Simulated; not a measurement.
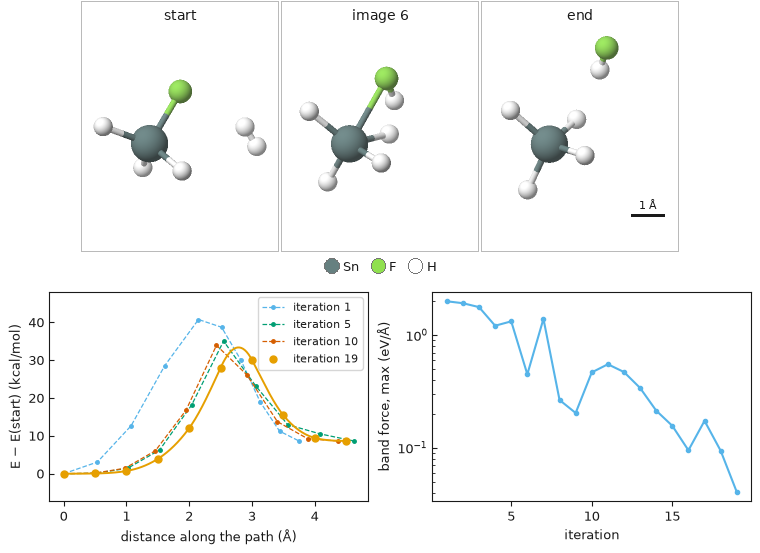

A search for the minimum-energy path of SnH5F, made up at the start of SnH3F and H$_{2}$ by the nudged elastic band. Images are numbered from 0 (start) to 9 (end). The plot follows the band through its iterations. Style: ball-and-stick. Shown from a free direction.

The calculation used RKS r2SCANh-D4/def2-TZVP. Set-up: 8 movable images; no climbing image; force threshold 0.05 eV/Å; iteration limit 60; starting path through a guess of the saddle point.

> How did the profile develop, and is the result final?

The run is converged, with reservations. The band converged in 19 iterations. The largest component of the band force went from 2 to 0.04 eV/Å. No image climbed, so unless symmetry puts the highest image on the saddle point, the true maximum along this path can be higher. The first iteration put the highest image at 40.8 kcal/mol. The highest point, image 6, lies 30.0 kcal/mol above the start and 21.3 kcal/mol above the end; the end is at +8.7 kcal/mol relative to the start.

Limits of the set-up: the start holds two separate molecules, 2.5 Å apart at their closest, whose relative position is a soft coordinate.

The r2SCANh-D4/def2-TZVP path search behind this (7 atoms in its input) took 5.6 min on 4 threads of Arm Neoverse N1, with a peak memory of 0.25 GiB. Launch command: `dft run input.yaml --threads 4 --pin off --max-ram 5120MiB --backend cpu --events-out ev --progress --plain --runs-dir out`. The host was shared with other jobs. The program was a development build.
